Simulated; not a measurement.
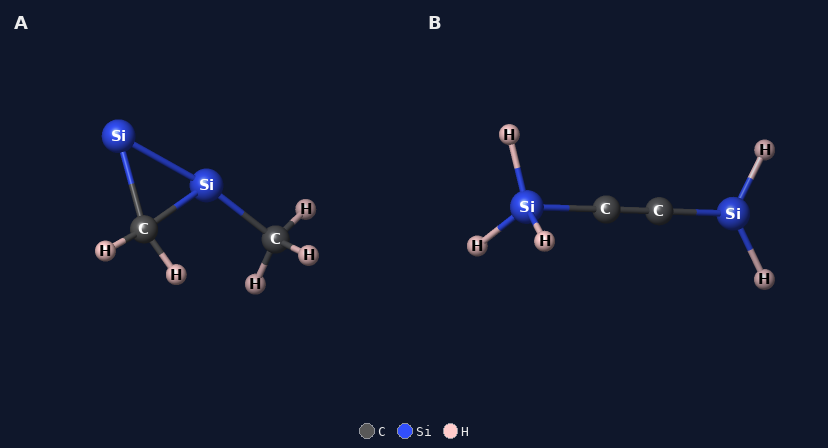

2 stationary structures of one formula. State: charge +1, singlet. Geometries: PBE-D4/def2-SVP. Electronic energies: PBE-D4/def2-SVP, without zero-point energy. No frequency run is at hand to confirm each as a minimum. Each is one conformer, not always the lowest.

Which is lowest in energy, and by how much?

Answer. A is lowest; B lies 0.950 eV above it.

Of two timed runs behind this (inputs of 9 atoms), the shorter needed 23 s of wall time and the longer 29 s, on 2 threads of Intel Xeon 6975P-C. The hosts were shared, so the times are rough. The program was a development build.
